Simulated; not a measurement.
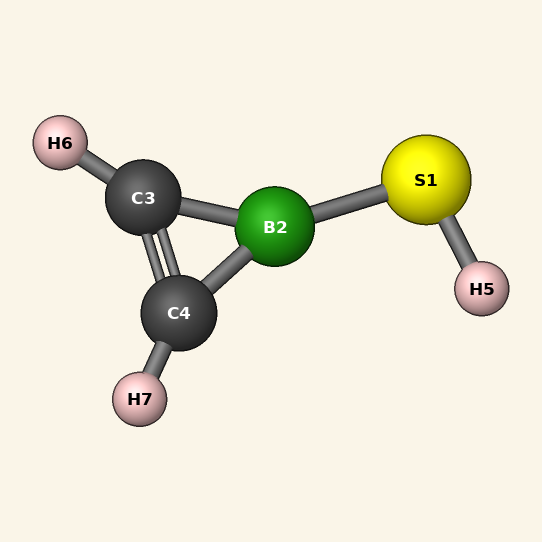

The questions are on Mulliken charges. The geometry was computed by an optimisation with PBE0-D4/def2-TZVP. No frequency run is at hand to confirm it as a minimum. Method: RKS PBE0-D4/def2-TZVP.

> Which atom carries the highest charge (most positive or least negative)?

H5, H6 (0.16 e).

> And the lowest?

S1 (−0.19 e).

List the Mulliken charges.

```tsv
atom	value (e)
S1	−0.19
B2	−0.11
C3	−0.08
C4	−0.08
H5	0.16
H6	0.16
H7	0.15
```

Mulliken values depend strongly on the basis set and can even reverse the polarity of a bond.

The PBE0-D4/def2-TZVP relaxation behind this (7 atoms in its input) needed 20 s on 2 threads of Arm Neoverse V2. The host was shared, so the time is rough. The program was a development build.
